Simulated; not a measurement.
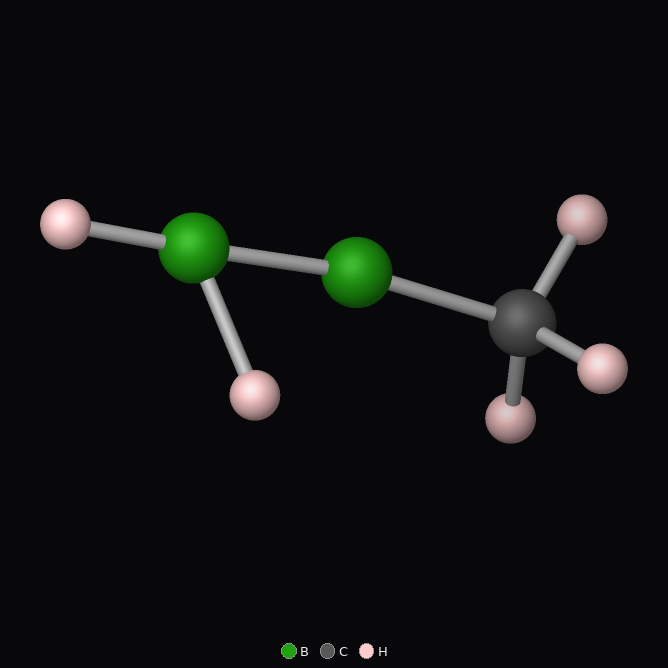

State: neutral, doublet. Computed geometry: PBE0-D4/def2-TZVP optimisation. No frequency run is at hand to confirm it as a minimum. Properties computed with UHF-CCSD(T), frozen core/def2-TZVPP.

Question: What is the T1 diagnostic?

Answer: 0.011.

Question: What is the ⟨S²⟩ of the determinant?

Answer: 0.758.

Run time: the CCSD(T)/def2-TZVPP run behind this (8 atoms in its input) took 47 s of wall time on 2 threads of Arm Neoverse V2. The host was shared, so the time is rough. The program was a development build.
